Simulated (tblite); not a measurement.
**Geometry relaxation of C6H14OSi (part 1 of 2)**

C6H14OSi, SMILES C=CC[SiH2]OC(C)C, computed with GFN2-xTB geometry optimisation, gas phase (tblite 0.8.0).

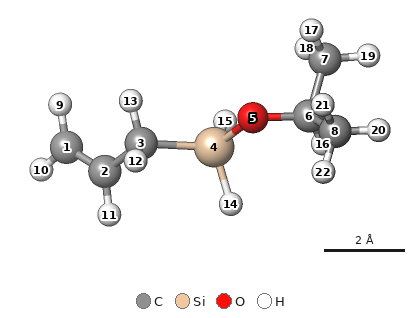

Fig. 1: The input geometry (ball-and-stick view, seen at a tilt; atoms are numbered from 1 in the order of the input). Bond lengths as drawn: C–C 1.35 to 1.53 Å, C–H 1.08 to 1.10 Å, C–O 1.43 Å, C–Si 1.88 Å, H–Si 1.49 to 1.50 Å and O–Si 1.66 Å.

### Input
```
{"job": {"xc": "GFN2-xTB", "basis": "xTB", "kind": "relax"}, "charge": 0, "multiplicity": 1}
C      4.385700     0.493300     0.306900
C      3.406100    -0.193900    -0.317200
C      2.077500     0.370900    -0.677000
Si     0.588300    -0.447400     0.116800
O     -0.868100     0.176100    -0.380900
C     -2.094400    -0.315800     0.159400
C     -2.655800     0.729700     1.119100
C     -3.048200    -0.548400    -0.991600
H      4.248400     1.532400     0.592700
H      5.327800     0.032800     0.544100
H      3.603400    -1.236200    -0.584200
H      1.954600     0.291500    -1.766600
H      2.026500     1.446000    -0.433700
H      0.594700    -1.907900    -0.188900
H      0.650700    -0.305100     1.604000
H     -1.952600    -1.264100     0.707800
H     -2.791000     1.694500     0.624400
H     -1.968000     0.893900     1.955800
H     -3.619600     0.408700     1.538800
H     -4.017300    -0.915700    -0.632300
H     -3.217900     0.372400    -1.566200
H     -2.641200    -1.288400    -1.690100
```

The first line tells a small driver script what to run in tblite; the rest is the geometry in Å.

Run as:
```bash
OMP_NUM_THREADS=1 python <driver script> task.json out
```

### Log
```
step      E/eV     max force
  0    -701.90894    1.576
  1    -701.97979    1.352
  2    -702.00959    0.402
  3    -702.02308    0.315
  4    -702.03501    0.239
  5    -702.03991    0.225
  6    -702.04913    0.223
  7    -702.05633    0.191
  8    -702.06358    0.204
  9    -702.06877    0.199
 10    -702.07411    0.179
 11    -702.08030    0.202
 12    -702.08744    0.229
 13    -702.09370    0.143
 14    -702.09778    0.114
 15    -702.10047    0.123
 16    -702.10297    0.159
 17    -702.10529    0.126
 18    -702.10736    0.103
 19    -702.10930    0.098
 20    -702.11114    0.108
 21    -702.11270    0.089
 22    -702.11392    0.080
 23    -702.11494    0.085
 24    -702.11595    0.077
 25    -702.11696    0.078
 26    -702.11789    0.068
 27    -702.11874    0.081
 28    -702.11951    0.078
 29    -702.12022    0.075
 30    -702.12089    0.068
 31    -702.12161    0.072
 32    -702.12237    0.068
 33    -702.12310    0.055
 34    -702.12377    0.063
 35    -702.12449    0.064
 36    -702.12540    0.076
 37    -702.12653    0.084
 38    -702.12764    0.097
 39    -702.12856    0.085
 40    -702.12927    0.057
 41    -702.12987    0.056
 42    -702.13048    0.054
 43    -702.13113    0.065
 44    -702.13185    0.068
 45    -702.13263    0.070
 46    -702.13338    0.072
 47    -702.13393    0.053
 48    -702.13426    0.038
 49    -702.13453    0.040
 50    -702.13485    0.040
 51    -702.13512    0.033
 52    -702.13527    0.023
 53    -702.13535    0.018
 54    -702.13543    0.022
 55    -702.13554    0.023
 56    -702.13564    0.021
 57    -702.13572    0.017
 58    -702.13578    0.015
 59    -702.13583    0.015
 60    -702.13588    0.016
 61    -702.13591    0.013
 62    -702.13595    0.012
 63    -702.13598    0.016
 64    -702.13602    0.017
 65    -702.13606    0.017
 66    -702.13610    0.015
 67    -702.13614    0.016
 68    -702.13620    0.022
 69    -702.13624    0.017
 70    -702.13628    0.012
 71    -702.13633    0.013
 72    -702.13638    0.015
 73    -702.13643    0.016
 74    -702.13647    0.013
 75    -702.13650    0.012
 76    -702.13654    0.011
 77    -702.13657    0.012
 78    -702.13659    0.008
 79    -702.13661    0.009
 80    -702.13662    0.009
 81    -702.13664    0.010
 82    -702.13666    0.009
 83    -702.13668    0.008
 84    -702.13670    0.009
 85    -702.13672    0.011
 86    -702.13675    0.013
 87    -702.13677    0.011
 88    -702.13679    0.008
 89    -702.13681    0.009
 90    -702.13683    0.008
 91    -702.13684    0.008
 92    -702.13685    0.009
 93    -702.13687    0.008
 94    -702.13688    0.008
 95    -702.13690    0.007
 96    -702.13691    0.008
 97    -702.13692    0.007
 98    -702.13693    0.007
 99    -702.13694    0.007
100    -702.13696    0.012
101    -702.13699    0.015
102    -702.13703    0.018
103    -702.13707    0.016
104    -702.13713    0.019
105    -702.13720    0.026
106    -702.13730    0.028
107    -702.13747    0.033
108    -702.13767    0.035
109    -702.13787    0.032
110    -702.13805    0.032
111    -702.13818    0.026
112    -702.13828    0.023
113    -702.13839    0.021
114    -702.13847    0.019
115    -702.13852    0.025
116    -702.13858    0.028
117    -702.13864    0.022
118    -702.13870    0.012
119    -702.13873    0.013
120    -702.13877    0.014
121    -702.13880    0.013
122    -702.13884    0.013
123    -702.13887    0.011
124    -702.13890    0.010
125    -702.13892    0.008
126    -702.13893    0.009
127    -702.13894    0.009
128    -702.13896    0.009
129    -702.13898    0.010
130    -702.13900    0.014
131    -702.13904    0.014
132    -702.13909    0.017
133    -702.13915    0.022
134    -702.13924    0.023
135    -702.13937    0.025
136    -702.13952    0.027
137    -702.13965    0.021
138    -702.13977    0.031
139    -702.13991    0.028
140    -702.14005    0.033
141    -702.14024    0.038
142    -702.14041    0.028
143    -702.14059    0.031
144    -702.14077    0.030
145    -702.14100    0.040
146    -702.14118    0.036
147    -702.14130    0.023
148    -702.14135    0.035
149    -702.14147    0.025
150    -702.14156    0.020
151    -702.14171    0.017
152    -702.14174    0.015
153    -702.14181    0.013
154    -702.14183    0.014
155    -702.14186    0.011
156    -702.14190    0.010
157    -702.14193    0.012
158    -702.14195    0.013
159    -702.14197    0.014
160    -702.14200    0.012
161    -702.14203    0.012
162    -702.14206    0.013
163    -702.14208    0.009
164    -702.14210    0.010
165    -702.14213    0.010
166    -702.14216    0.012
167    -702.14220    0.013
168    -702.14224    0.014
169    -702.14227    0.016
170    -702.14231    0.016
171    -702.14237    0.019
172    -702.14242    0.021
173    -702.14251    0.020
174    -702.14261    0.018
175    -702.14269    0.017
176    -702.14277    0.017
177    -702.14283    0.017
178    -702.14286    0.023
179    -702.14292    0.017
180    -702.14296    0.014
181    -702.14300    0.009
182    -702.14303    0.011
183    -702.14307    0.012
184    -702.14310    0.012
185    -702.14313    0.010
186    -702.14316    0.015
187    -702.14319    0.013
188    -702.14323    0.015
189    -702.14326    0.010
190    -702.14328    0.009
191    -702.14331    0.009
192    -702.14333    0.008
193    -702.14334    0.008
194    -702.14335    0.007
195    -702.14336    0.007
196    -702.14336    0.006
197    -702.14337    0.006
198    -702.14338    0.005
199    -702.14339    0.007
200    -702.14339    0.005
201    -702.14340    0.005
202    -702.14341    0.005
203    -702.14341    0.005
204    -702.14342    0.007
205    -702.14343    0.007
206    -702.14345    0.007
207    -702.14346    0.008
208    -702.14347    0.009
209    -702.14348    0.009
210    -702.14350    0.009
211    -702.14352    0.007
212    -702.14353    0.007
213    -702.14354    0.007
214    -702.14356    0.008
215    -702.14356    0.008
216    -702.14357    0.007
217    -702.14358    0.008
218    -702.14359    0.007
219    -702.14360    0.006
220    -702.14361    0.006
221    -702.14362    0.006
222    -702.14363    0.005
223    -702.14364    0.005
224    -702.14364    0.004
225    -702.14364    0.003
```

### Trajectory as extended XYZ (Å, eV, eV/Å), 12 frames, from step=0 to step=225
```
22
Properties=species:S:1:pos:R:3:forces:R:3 step=0 energy=-701.90894
C     4.3857    0.4933    0.3069   -1.3220  -0.5410  -0.6660
C     3.4061   -0.1939   -0.3172    1.0430   0.5760   0.8100
C     2.0775    0.3709   -0.6770    0.0480   0.6740  -0.5500
Si    0.5883   -0.4474    0.1168   -1.0410  -0.5710   0.6090
O    -0.8681    0.1761   -0.3809    0.7490  -0.7050   0.5200
C    -2.0944   -0.3158    0.1594    0.0790   0.4860  -0.0430
C    -2.6558    0.7297    1.1191   -0.1100   0.1870   0.5270
C    -3.0482   -0.5484   -0.9916   -0.4730  -0.1820  -0.6810
H     4.2484    1.5324    0.5927    0.0660  -0.3160  -0.0660
H     5.3278    0.0328    0.5441    0.0070   0.0530  -0.0010
H     3.6034   -1.2362   -0.5842   -0.2610   0.3810   0.0400
H     1.9546    0.2915   -1.7666    0.0630   0.0420   0.1400
H     2.0265    1.4460   -0.4337    0.2630  -0.3240  -0.1150
H     0.5947   -1.9079   -0.1889    0.0030   0.3120   0.0500
H     0.6507   -0.3051    1.6040    0.0670  -0.0320  -0.3750
H    -1.9526   -1.2641    0.7078    0.1960   0.2510  -0.1740
H    -2.7910    1.6945    0.6244    0.0090  -0.2480  -0.0730
H    -1.9680    0.8939    1.9558   -0.0710  -0.1210  -0.1990
H    -3.6196    0.4087    1.5388    0.3160   0.0440  -0.2350
H    -4.0173   -0.9157   -0.6323    0.2890   0.1120  -0.0360
H    -3.2179    0.3724   -1.5662    0.1100  -0.2000   0.3010
H    -2.6412   -1.2884   -1.6901   -0.0310   0.1230   0.2160
22
Properties=species:S:1:pos:R:3:forces:R:3 step=20 energy=-702.11114
C     4.2670    0.4819    0.2997   -0.0610   0.0030  -0.0290
C     3.2950   -0.1570   -0.3271    0.0130   0.0340  -0.0580
C     1.9817    0.4245   -0.7091   -0.0340  -0.0120   0.0300
Si    0.6206   -0.5262    0.2128    0.0670   0.0340  -0.0600
O    -0.7832    0.0918   -0.3076    0.0190  -0.0700   0.0660
C    -2.0535   -0.3085    0.1565   -0.0020  -0.0200   0.0200
C    -2.6046    0.7476    1.1078   -0.0010  -0.0110   0.0130
C    -2.9913   -0.5243   -1.0260    0.0030  -0.0160  -0.0120
H     4.1774    1.5197    0.5728   -0.0220   0.0430   0.0100
H     5.1955    0.0039    0.5610   -0.0100  -0.0230   0.0040
H     3.4221   -1.2016   -0.5815    0.0030   0.0190  -0.0330
H     1.8310    0.3204   -1.7876    0.0290   0.0030   0.1040
H     1.9536    1.4892   -0.4705    0.0210  -0.0770  -0.0320
H     0.6967   -1.9603   -0.1034   -0.0310  -0.0170   0.0000
H     0.8062   -0.3982    1.6659   -0.0480   0.0310  -0.0100
H    -1.9442   -1.2570    0.6993   -0.0280   0.0050   0.0120
H    -2.7367    1.6873    0.5777    0.0180   0.0100   0.0140
H    -1.9142    0.9021    1.9325    0.0230   0.0090  -0.0090
H    -3.5623    0.4242    1.5061   -0.0150   0.0150  -0.0010
H    -3.9508   -0.8849   -0.6648   -0.0220   0.0340  -0.0170
H    -3.1367    0.4078   -1.5654    0.0160  -0.0010  -0.0010
H    -2.5797   -1.2630   -1.7077    0.0600   0.0070  -0.0110
22
Properties=species:S:1:pos:R:3:forces:R:3 step=40 energy=-702.12927
C     4.2149    0.5056    0.2873   -0.0010  -0.0040   0.0140
C     3.2815   -0.1459   -0.3831    0.0100   0.0090  -0.0140
C     1.9378    0.3907   -0.7135    0.0340  -0.0140   0.0190
Si    0.6336   -0.5789    0.2637    0.0090  -0.0260   0.0290
O    -0.7746    0.0188   -0.2509    0.0280   0.0320  -0.0190
C    -2.0682   -0.3262    0.1834    0.0200  -0.0030  -0.0100
C    -2.5844    0.7620    1.1181   -0.0050   0.0050  -0.0030
C    -2.9460   -0.5067   -1.0500   -0.0070   0.0210  -0.0090
H     4.0567    1.5139    0.6378    0.0150  -0.0300  -0.0300
H     5.1728    0.0667    0.5149   -0.0450   0.0120   0.0030
H     3.4585   -1.1638   -0.7084    0.0340   0.0430  -0.0170
H     1.7531    0.2825   -1.7834   -0.0110  -0.0110   0.0220
H     1.8921    1.4526   -0.4747   -0.0130   0.0000  -0.0060
H     0.7224   -2.0201   -0.0160   -0.0120   0.0000   0.0060
H     0.8203   -0.3989    1.7104    0.0030   0.0030  -0.0040
H    -2.0147   -1.2743    0.7338   -0.0280  -0.0290   0.0130
H    -2.6622    1.7058    0.5850    0.0040  -0.0020  -0.0250
H    -1.8867    0.8887    1.9420   -0.0130  -0.0060   0.0160
H    -3.5595    0.4945    1.5145   -0.0150  -0.0140  -0.0110
H    -3.9449   -0.8328   -0.7756    0.0090  -0.0110   0.0520
H    -3.0177    0.4335   -1.5894    0.0140   0.0280  -0.0220
H    -2.4952   -1.2483   -1.7048   -0.0290  -0.0030  -0.0040
22
Properties=species:S:1:pos:R:3:forces:R:3 step=61 energy=-702.13591
C     4.2004    0.5234    0.2839   -0.0030  -0.0020   0.0020
C     3.2943   -0.1326   -0.4186    0.0050   0.0000  -0.0040
C     1.9260    0.3583   -0.7103    0.0060   0.0000  -0.0040
Si    0.6477   -0.6115    0.3044   -0.0010   0.0050  -0.0030
O    -0.7538   -0.0084   -0.2261   -0.0100  -0.0060   0.0060
C    -2.0595   -0.3322    0.1858   -0.0080   0.0000   0.0010
C    -2.5823    0.7623    1.1104    0.0010  -0.0010   0.0010
C    -2.9326   -0.4837   -1.0558    0.0020   0.0010  -0.0010
H     4.0001    1.5039    0.6848    0.0040  -0.0070   0.0000
H     5.1761    0.1150    0.4865   -0.0080   0.0080  -0.0010
H     3.5232   -1.1172   -0.8059   -0.0030  -0.0020   0.0060
H     1.7083    0.2327   -1.7715    0.0030  -0.0010  -0.0050
H     1.8545    1.4213   -0.4813   -0.0020   0.0010   0.0010
H     0.7210   -2.0581    0.0551    0.0070  -0.0010  -0.0050
H     0.8415   -0.4035    1.7453    0.0030   0.0080   0.0060
H    -2.0372   -1.2844    0.7335   -0.0030   0.0010  -0.0070
H    -2.6205    1.7078    0.5751    0.0050  -0.0010   0.0060
H    -1.9173    0.8723    1.9631   -0.0010  -0.0060   0.0010
H    -3.5782    0.5117    1.4651    0.0000   0.0040  -0.0030
H    -3.9428   -0.7689   -0.7756    0.0040   0.0050   0.0050
H    -2.9635    0.4576   -1.5985    0.0010  -0.0010  -0.0050
H    -2.5157   -1.2465   -1.7082   -0.0020  -0.0040   0.0010
```

Timing: the GFN2-xTB geometry optimisation behind this (22 atoms in its input) took 2.7 s (wall time) on one thread of Arm Neoverse N1. The host was shared, so the time is rough.
